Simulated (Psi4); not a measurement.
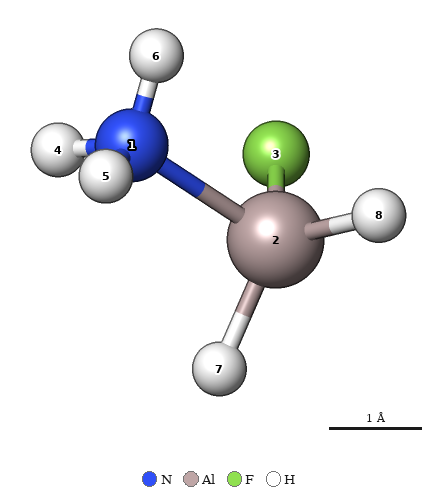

Figure 1. The structure (ball-and-stick view, seen at a tilt; atoms are numbered from 1 in the order of the input). Sticks mark near contacts.

## AlNH5F (charge −1): single-point calculation

System: AlNH5F, charge −1, multiplicity 2.
Method: B2PLYP/6-311+G**, UKS (Psi4 1.11).

The geometry is that of the parent species in another charge or spin state. The geometry comes from this level: GFN2-xTB.

**Input file (job.dat)**
```
memory 1600 MB

molecule m {
  -1 2
  N
  Al 1 R2
  F 2 R3 1 A3
  H 1 R4 2 A4 3 D4
  H 1 R5 4 A5 2 D5
  H 1 R6 5 A6 4 D6
  H 2 R7 3 A7 1 D7
  H 2 R8 7 A8 3 D8

  R2 = 2.076576
  R3 = 1.660917
  A3 = 94.41537
  R4 = 1.018432
  A4 = 108.11603
  D4 = 58.12621
  R5 = 1.014989
  A5 = 108.53814
  D5 = -125.88772
  R6 = 1.018362
  A6 = 108.54813
  D6 = 117.01114
  R7 = 1.544036
  A7 = 116.72259
  D7 = 104.38175
  R8 = 1.544427
  A8 = 119.92536
  D8 = -150.33814
  symmetry c1
}

set basis 6-311+G**
set reference uks
set puream true
set e_convergence 1e-09
set d_convergence 1e-08
set scf_type pk
set dft_radial_points 99
set dft_spherical_points 590
set num_frozen_docc 7
set maxiter 200

E = energy("b2plyp")
```

Run on 1 thread of Intel Xeon @ 3.00GHz (Skylake/Cascade Lake), 12 GiB of memory available, shared host.

Launch command:
```bash
psi4 job.dat job.out -n 1
```

**Output**
```
Psi4 1.11 release

   => Loading Basis Set <=

    Name: 6-311+G**
    Role: ORBITAL
    Keyword: BASIS

         ---------------------------------------------------------
                                   SCF
                              UKS Reference
                        1 Threads,   1525 MiB Core
         ---------------------------------------------------------

  ==> Geometry <==

    Molecular point group: c1
    Full point group: C1

    Geometry (in Angstrom), charge = -1, multiplicity = 2:

       Center              X                  Y                   Z               Mass
    ------------   -----------------  -----------------  -----------------  -----------------
         N           -0.000033988331     0.463179590453    -1.562509496008    14.003074004430
         AL          -0.000033988331     0.463179590453     0.514066503992    26.981538530000
         F           -0.000033988331    -1.192808033656     0.641934677074    18.998403162730
         H           -0.822027552675    -0.047944783270    -1.879183134612     1.007825032230
         H           -0.002309112668     1.379841638035    -1.998317004495     1.007825032230
         H            0.824558567918    -0.043838531997    -1.878801928310     1.007825032230
         H           -1.335939397971     1.181799108671     0.802146169754     1.007825032230
         H            1.337740388771     1.179795785068     0.800555079531     1.007825032230

  Running in c1 symmetry.

  Rotational constants: A =      0.49057  B =      0.21692  C =      0.16505 [cm^-1]
  Rotational constants: A =  14707.05005  B =   6503.15016  C =   4947.95266 [MHz]
  Nuclear repulsion =  113.154955489679281

  Charge       = -1
  Multiplicity = 2
  Electrons    = 35
  Nalpha       = 18
  Nbeta        = 17

  ==> Algorithm <==

  SCF Algorithm Type is PK.
  DIIS enabled.
  MOM disabled.
  Fractional occupation disabled.
  Guess Type is SAD.
  Energy threshold   = 1.00e-09
  Density threshold  = 1.00e-08
  Integral threshold = 1.00e-12

  ==> Primary Basis <==

  Basis Set: 6-311+G**
    Blend: 6-311+G**
    Number of shells: 54
    Number of basis functions: 104
    Number of Cartesian functions: 107
    Spherical Harmonics?: true
    Max angular momentum: 2

  ==> DFT Potential <==

   => LibXC <=

    Version 7.1.2

   => Composite Functional: B2PLYP <=

    B2PLYP Double Hybrid Exchange-Correlation Functional

    Deriv               =              1
    GGA                 =           TRUE
    Meta                =          FALSE

    Exchange Hybrid     =           TRUE
    MP2 Hybrid          =           TRUE

   => Exchange Functionals <=

    0.4700     XC_GGA_X_B88

   => Exact (HF) Exchange <=

    0.5300               HF

   => Correlation Functionals <=

    0.7300     XC_GGA_C_LYP

   => MP2 Correlation <=

    0.2700       MP2

   => LibXC Density Thresholds  <==

    XC_GGA_C_LYP:  1.00E-14
    XC_GGA_X_B88:  1.00E-15

   => Molecular Quadrature <=

    Radial Scheme          =       TREUTLER
    Pruning Scheme         =           NONE
    Nuclear Scheme         =       TREUTLER

    Blocking Scheme        =         OCTREE
    BS radius alpha        =              1
    Pruning alpha          =              1
    Radial Points          =             99
    Spherical Points       =            590
    Total Points           =         447534
    Total Blocks           =           3196
    Max Points             =            256
    Max Functions          =            104
    Weights Tolerance      =       1.00E-15

  ==> Integral Setup <==

  Using in-core PK algorithm.
   Calculation information:
      Number of atoms:                   8
      Number of AO shells:              54
      Number of primitives:             93
      Number of atomic orbitals:       107
      Number of basis functions:       104

      Integral cutoff                 1.00e-12
      Number of threads:                 1

  Performing in-core PK
  Using 29817060 doubles for integral storage.
  We computed 999006 shell quartets total.
  Whereas there are 1103355 unique shell quartets.

  ==> DiskJK: Disk-Based J/K Matrices <==

    J tasked:                  Yes
    K tasked:                  Yes
    wK tasked:                  No
    Memory [MiB]:              892
    Schwarz Cutoff:          1E-12

  Cached 20.0% of DFT collocation blocks in 0.204 [GiB].

  Minimum eigenvalue in the overlap matrix is 8.5961350303E-04.
  Reciprocal condition number of the overlap matrix is 1.0662224481E-04.
    Using symmetric orthogonalization.

  ==> Pre-Iterations <==

  SCF Guess: Superposition of Atomic Densities via on-the-fly atomic UHF (no occupation information).

   -------------------------
    Irrep   Nso     Nmo
   -------------------------
     A        104     104
   -------------------------
    Total     104     104
   -------------------------

  ==> Iterations <==

                        Total Energy        Delta E     RMS |[F,P]|

   @UKS iter SAD:  -398.88245648852535   -3.98882e+02   0.00000e+00
   @UKS iter   1:  -399.44113924447635   -5.58683e-01   7.89634e-03 ADIIS/DIIS
   @UKS iter   2:  -399.45751183174985   -1.63726e-02   8.54500e-03 ADIIS/DIIS
   @UKS iter   3:  -399.75604832303083   -2.98536e-01   6.97306e-04 ADIIS/DIIS
   @UKS iter   4:  -399.75954652383848   -3.49820e-03   2.92897e-04 ADIIS/DIIS
   @UKS iter   5:  -399.76034399364670   -7.97470e-04   1.23848e-04 ADIIS/DIIS
   @UKS iter   6:  -399.76054753641000   -2.03543e-04   4.17192e-05 DIIS
   @UKS iter   7:  -399.76061741470585   -6.98783e-05   1.35638e-05 DIIS
   @UKS iter   8:  -399.76063073513978   -1.33204e-05   4.81618e-06 DIIS
   @UKS iter   9:  -399.76063304380659   -2.30867e-06   2.07954e-06 DIIS
   @UKS iter  10:  -399.76063356589162   -5.22085e-07   8.01866e-07 DIIS
   @UKS iter  11:  -399.76063368134317   -1.15452e-07   3.67808e-07 DIIS
   @UKS iter  12:  -399.76063370679026   -2.54471e-08   1.13886e-07 DIIS
   @UKS iter  13:  -399.76063370872441   -1.93415e-09   4.65851e-08 DIIS
   @UKS iter  14:  -399.76063370886777   -1.43359e-10   1.64747e-08 DIIS
   @UKS iter  15:  -399.76063370889420   -2.64322e-11   5.52931e-09 DIIS
  Energy and wave function converged.

  ==> Post-Iterations <==

   Electrons on quadrature grid:
      Nalpha   =   18.0000275641 ; deviation = 2.756e-05
      Nbeta    =   17.0000009159 ; deviation = 9.159e-07
      Ntotal   =   35.0000284800 ; deviation = 2.848e-05

   @Spin Contamination Metric:   3.688237387E-04
   @S^2 Expected:                7.500000000E-01
   @S^2 Observed:                7.503688237E-01
   @S   Expected:                5.000000000E-01
   @S   Observed:                5.000000000E-01

    Orbital Energies [Eh]
    ---------------------

    Alpha Occupied:

       1A    -56.865707     2A    -25.138686     3A    -14.723923
       4A     -4.263689     5A     -2.720481     6A     -2.719377
       7A     -2.717235     8A     -1.136881     9A     -0.890348
      10A     -0.445477    11A     -0.443126    12A     -0.392989
      13A     -0.337245    14A     -0.328829    15A     -0.311157
      16A     -0.237632    17A     -0.188683    18A      0.051919

    Alpha Virtual:

      19A      0.139593    20A      0.142746    21A      0.143776
      22A      0.204389    23A      0.222311    24A      0.230675
      25A      0.236867    26A      0.254778    27A      0.291305
      28A      0.296468    29A      0.321622    30A      0.322450
      31A      0.344300    32A      0.375631    33A      0.408161
      34A      0.425311    35A      0.448663    36A      0.451326
      37A      0.490603    38A      0.502704    39A      0.542105
      40A      0.599905    41A      0.611024    42A      0.614059
      43A      0.669954    44A      0.686839    45A      0.758468
      46A      0.776262    47A      0.846087    48A      0.934027
      49A      0.954892    50A      0.980105    51A      0.981846
      52A      1.005527    53A      1.020470    54A      1.049285
      55A      1.095898    56A      1.169416    57A      1.377887
      58A      1.399738    59A      1.445545    60A      1.585559
      61A      1.634914    62A      1.647513    63A      1.732664
      64A      1.754067    65A      1.804413    66A      1.810478
      67A      1.897924    68A      1.991747    69A      2.000263
      70A      2.094267    71A      2.155850    72A      2.164269
      73A      2.214924    74A      2.364344    75A      2.366504
      76A      2.525884    77A      2.759332    78A      2.783803
      79A      2.890298    80A      2.896318    81A      2.919166
      82A      2.952178    83A      3.009532    84A      3.117616
      85A      3.301480    86A      3.302173    87A      4.163260
      88A      4.168391    89A      4.215216    90A      4.230122
      91A      4.413213    92A      4.460298    93A      4.831596
      94A      5.007824    95A      5.025316    96A      6.780445
      97A      6.787638    98A      6.811646    99A      8.588796
     100A      8.732361   101A      8.794518   102A     36.295193
     103A     67.807742   104A    121.641872

    Beta Occupied:

       1A    -56.865598     2A    -25.138310     3A    -14.720505
       4A     -4.263563     5A     -2.720252     6A     -2.719115
       7A     -2.717164     8A     -1.136023     9A     -0.882424
      10A     -0.442666    11A     -0.440305    12A     -0.391815
      13A     -0.334795    14A     -0.328470    15A     -0.309092
      16A     -0.235481    17A     -0.188558

    Beta Virtual:

      18A      0.132630    19A      0.144029    20A      0.148683
      21A      0.153899    22A      0.215913    23A      0.230973
      24A      0.238097    25A      0.251802    26A      0.264713
      27A      0.293784    28A      0.302845    29A      0.327936
      30A      0.329367    31A      0.349099    32A      0.375225
      33A      0.410115    34A      0.425344    35A      0.447570
      36A      0.457093    37A      0.489676    38A      0.499860
      39A      0.542475    40A      0.600008    41A      0.612075
      42A      0.615379    43A      0.671127    44A      0.687638
      45A      0.761120    46A      0.778300    47A      0.848792
      48A      0.936856    49A      0.956345    50A      0.981977
      51A      0.982024    52A      1.011107    53A      1.021084
      54A      1.049750    55A      1.098339    56A      1.169750
      57A      1.379341    58A      1.401314    59A      1.447155
      60A      1.584895    61A      1.634674    62A      1.646754
      63A      1.734605    64A      1.754147    65A      1.804764
      66A      1.810756    67A      1.897871    68A      1.993535
      69A      2.002038    70A      2.095495    71A      2.158544
      72A      2.166802    73A      2.215072    74A      2.364608
      75A      2.366455    76A      2.529573    77A      2.761282
      78A      2.785497    79A      2.891600    80A      2.899180
      81A      2.921228    82A      2.953161    83A      3.009472
      84A      3.121140    85A      3.303864    86A      3.304819
      87A      4.164081    88A      4.169258    89A      4.216051
      90A      4.230347    91A      4.415469    92A      4.460758
      93A      4.831879    94A      5.009803    95A      5.027328
      96A      6.780558    97A      6.788476    98A      6.811853
      99A      8.589224   100A      8.732458   101A      8.794625
     102A     36.298917   103A     67.808018   104A    121.641960

    Final Occupation by Irrep:
              A
    DOCC [    17 ]
    SOCC [     1 ]
    NA   [    18 ]
    NB   [    17 ]

  @UKS Final Energy:  -399.76063370889420

   => Energetics <=

    Nuclear Repulsion Energy =            113.1549554896792813
    One-Electron Energy =                -785.1137842134082803
    Two-Electron Energy =                 290.4313944363908604
    DFT Exchange-Correlation Energy =     -18.2331994215561082
    Empirical Dispersion Energy =           0.0000000000000000
    VV10 Nonlocal Energy =                  0.0000000000000000
    Total Energy =                       -399.7606337088942041

  UHF NO Occupations:
  HONO-2 :   16  A 1.9999507
  HONO-1 :   17  A 1.9999403
  HONO-0 :   18  A 1.0000000
  LUNO+0 :   19  A 0.0000597
  LUNO+1 :   20  A 0.0000493
  LUNO+2 :   21  A 0.0000366
  LUNO+3 :   22  A 0.0000266

Computation Completed

Properties will be evaluated at   0.000000,   0.000000,   0.000000 [a0]

Properties computed using the SCF density matrix

 Multipole Moments:

 ------------------------------------------------------------------------------------
     Multipole            Electronic (a.u.)      Nuclear  (a.u.)        Total (a.u.)
 ------------------------------------------------------------------------------------

 L = 1.  Multiply by 2.5417464519 to convert [e a0] to [Debye]
 Dipole X            :         -0.0012820            0.0019601            0.0006781
 Dipole Y            :         -4.8391392            4.1157720           -0.7233673
 Dipole Z            :          5.5296013           -4.9716628            0.5579385
 Magnitude           :                                                    0.9135404

 ------------------------------------------------------------------------------------

	total time  =         38 seconds =       0.63 minutes

   => Loading Basis Set <=

    Name: (6-311+G** AUX)
    Role: RIFIT
    Keyword: DF_BASIS_MP2

	 --------------------------------------------------------
	                          DF-MP2
	      2nd-Order Density-Fitted Moller-Plesset Theory
	              UMP2 Wavefunction,   1 Threads

	 --------------------------------------------------------

	 --------------------------------------------------------
	                 NBF =   104, NAUX =   509
	 --------------------------------------------------------
	   CLASS    FOCC     OCC    AOCC    AVIR     VIR    FVIR
	   ALPHA       7      18      11      86      86       0
	    BETA       7      17      10      87      87       0
	 --------------------------------------------------------

	-----------------------------------------------------------
	 ==================> DF-MP2 Energies <====================
	-----------------------------------------------------------
	 Reference Energy          =    -399.7606337088942041 [Eh]
	 Singles Energy            =      -0.0000000000000000 [Eh]
	 Same-Spin Energy          =      -0.1458384057437173 [Eh]
	 Opposite-Spin Energy      =      -0.4543088693894350 [Eh]
	 Correlation Energy        =      -0.6001472751331522 [Eh]
	 Total Energy              =    -400.3607809840273717 [Eh]
	-----------------------------------------------------------
	 ================> DF-SCS-MP2 Energies <==================
	-----------------------------------------------------------
	 SCS Same-Spin Scale       =       0.3333333333333333 [-]
	 SCS Opposite-Spin Scale   =       1.2000000000000000 [-]
	 SCS Same-Spin Energy      =      -0.0486128019145724 [Eh]
	 SCS Opposite-Spin Energy  =      -0.5451706432673220 [Eh]
	 SCS Correlation Energy    =      -0.5937834451818944 [Eh]
	 SCS Total Energy          =    -400.3544171540760885 [Eh]
	-----------------------------------------------------------

    B2PLYP Energy Summary
    ---------------------
    DFT Reference Energy                  =  -399.7606337088942041
    Scaled MP2 Correlation                =    -0.1620397642859511
    @Final double-hybrid DFT total energy =  -399.9226734731801685

	total time  =          0 seconds =       0.00 minutes

    Psi4 run time: 0:00:38.12
```

**Summary**

```csv
quantity,value
outcome,converged
total energy,−399.922673 hartree
SCF energy,−399.760634 hartree
basis functions,104
⟨S²⟩,0.750
wall time,40 s
peak memory,0.67 GiB
```

The record of the run, not the program, notes: unbound anion.
